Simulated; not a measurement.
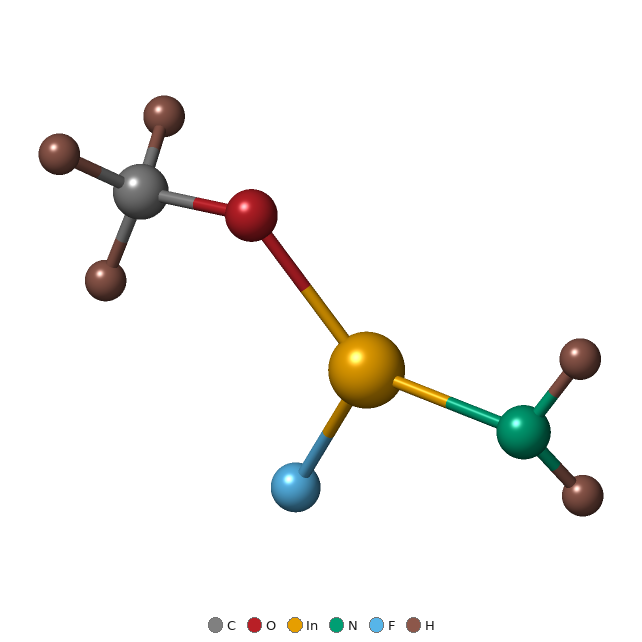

Harmonic vibrations computed with RKS PBE0-D4/def2-TZVP, core potentials on In at a stationary point of the same level.

### Minimum or transition state?

A minimum: no imaginary frequency, and the lowest mode lies at 47 cm⁻¹.

### How many vibrational modes are there, and where do they lie?

24 modes: 47, 79, 81, 119, 146, 241, 248, 485, 550, 577, 643, 835, 1107, 1172, 1197, 1477, 1491, 1500, 1555, 3002, 3065, 3078, 3555, 3657 cm⁻¹.

Timing: the PBE0-D4/def2-TZVP vibrational analysis behind this (10 atoms in its input) took 1.7 min (wall time) on one NVIDIA H100 GPU, with 2 threads of AMD EPYC 7R13. The host and GPU were shared, and the program was a development build.
